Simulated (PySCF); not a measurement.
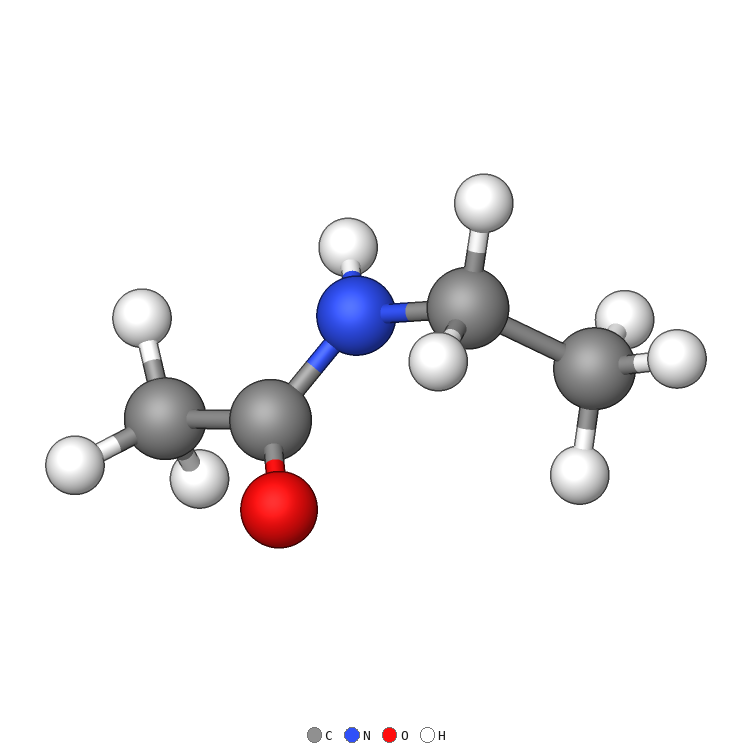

(Drawn from a calculation with PySCF.)

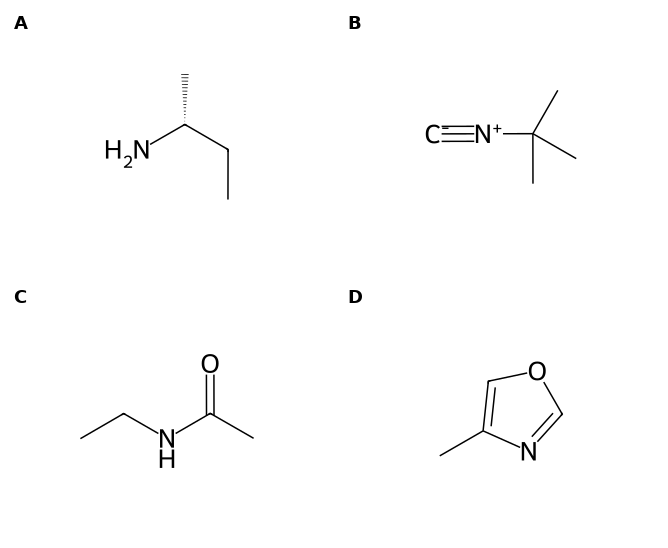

The first picture shows one of the molecules drawn in the second. Which?

C, `CCNC(C)=O`.

Cost: 4 timed runs behind this (inputs of 11 to 16 atoms) took 19 s to 3 min of wall time each, on one thread of AMD EPYC 9B45 or Arm Neoverse V1. The hosts were shared with other jobs.
